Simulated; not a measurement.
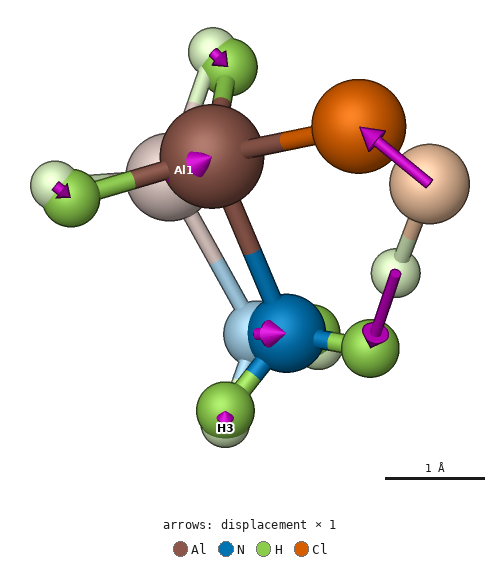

This is a relaxation of AlNH$_{5}$Cl. The starting structure is drawn faded, the final one solid; purple arrows show the displacements, at their true length. The two geometries are superimposed by the best rigid fit.

A ball-and-stick model, seen from a free direction.

The run was meant to prepare an end point of a later path (reaction) calculation, from a guessed geometry; whether the relaxed structure still is that end point isn't judged here.

Theory: RKS PBE0/def2-SVP. Settings: no spin polarisation; force threshold 0.03 eV/Å; at most 50 steps.

What happened in the run?

An H atom moves most after the best rigid fit: 1.17 Å. By element the largest moves are H 1.17 Å, Cl 0.94 Å, Al 0.71 Å, N 0.39 Å. Some distances before and after: Cl–H 1.340 → 2.802 Å, Al–Cl 3.426 → 2.163 Å, H–N 2.250 → 1.023 Å, Al–N 1.873 → 2.065 Å. New bonds form, among them: Al–Cl (3.43 → 2.16 Å), H–N (2.25 → 1.02 Å). Bonds break, among them: Cl–H (1.34 → 2.80 Å). Bond angles that change, for instance: N–Al–H 116.7° → 101.7°, N–Al–H 116.3° → 101.9°, Al–N–H 123.4° → 113.5°. After 13 accepted moves (14 points after the start) the energy has fallen by 2.076 eV. The largest force component goes from 1.4 to 0.0052 eV/Å. The line search rejected the trial step at point 12 of the run, counted from 0. The run took 35 s on 1 thread of Arm Neoverse V2, on a shared host, peak memory 0.16 GiB.

Limits of the set-up: the start holds two separate molecules, 2.3 Å apart at their closest, whose relative position is a soft coordinate and is computed without a dispersion correction.
